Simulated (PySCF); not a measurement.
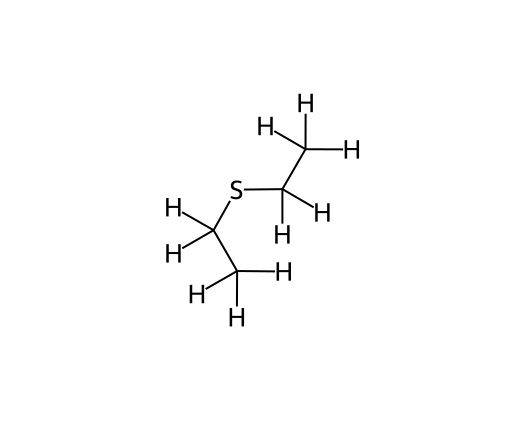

The picture comes from a calculation with PySCF.

Skeletal drawing of a molecule.

> Write the SMILES.

CCSCC

> What is the molecular formula?

C4H10S.

> An optimisation with PBE0-D3(BJ)/def2-SVP gave a structure of which point group?

C2. Other conformers may differ.

Cost: the PBE0-D3(BJ)/def2-SVP geometry optimisation behind this (15 atoms in its input) needed 21 s on one thread of Arm Neoverse V1, with a peak memory of 0.52 GiB. The host was shared, so the time is rough.
